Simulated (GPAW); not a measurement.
# Eigenchannels: In chain with an O atom on top of one atom

The transmission of an In chain with an O atom on top of one atom is taken apart here into eigenchannels, independent ways through the junction (PBE in GPAW, DZP basis). They are numbered by size at each energy, so that one number can stand for different waves at different energies. The atoms stand where they were built, without relaxation. Spin–orbit coupling is left out. Both spins are treated alike.

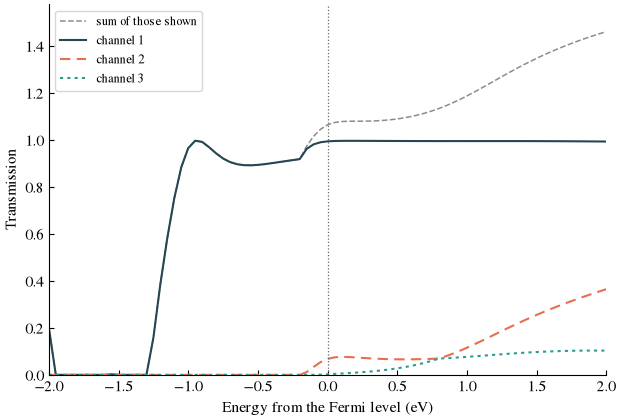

At the Fermi level channel 1, channel 2 and channel 3 pass 0.99, 0.07 and 0.00 of an electron wave for each spin; at low temperature one of them carries about 95 % of the current. In this window channel 2 passes more than a tenth only from 0.95 eV on. The leads are straight, evenly spaced chains, which a free chain of such atoms needn't be.

Unless a measurement is named, the values are calculated.

Run time: 80 s on 1 thread of Arm Neoverse V1, shared host (GPAW, transmission, PBE, LCAO, In11O, 12 atoms, k-mesh 1×1×3, basis dzp, transverse mesh 1×1).
